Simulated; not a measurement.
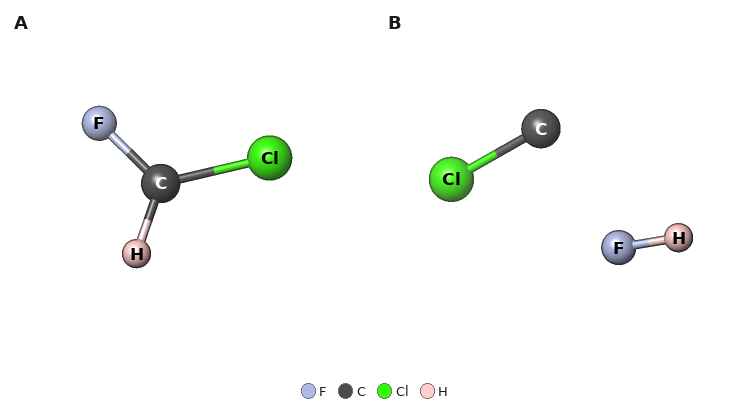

2 stationary structures of one formula. State: charge +1, singlet. Geometries: PBE0-D4/def2-TZVP. Electronic energies: RHF-CCSD(T) (frozen core)/def2-TZVPP, without zero-point energy. No frequency run is at hand to confirm each as a minimum.

> Which is lowest in energy, and by how much?

A is lowest (Cs); B lies 232.9 kJ/mol above it (Cs).

Give E(B) − E(A) in kJ/mol at these levels too: PBE-D4/def2-TZVPP; PBE0-D4/def2-TZVP; r2SCAN-D4/def2-TZVPP; RHF-CCSD(T) (frozen core)/def2-TZVPP; ωB97M-V/def2-TZVPP; B3LYP-D4/def2-TZVPP; PBE0-D4/def2-TZVPP.

| level | E(B) − E(A) (kJ/mol) |
| --- | --- |
| PBE-D4/def2-TZVPP | +257.4 |
| PBE0-D4/def2-TZVP | +274.9 |
| r2SCAN-D4/def2-TZVPP | +263.6 |
| RHF-CCSD(T) (frozen core)/def2-TZVPP | +232.9 |
| ωB97M-V/def2-TZVPP | +246.7 |
| B3LYP-D4/def2-TZVPP | +251.0 |
| PBE0-D4/def2-TZVPP | +271.6 |

Cost: 14 timed runs behind this (inputs of 4 atoms) took 0.6 to 17 s of wall time each (median 1.4 s), on 2 threads of Arm Neoverse V2. The hosts were shared with other jobs. The program was a development build.
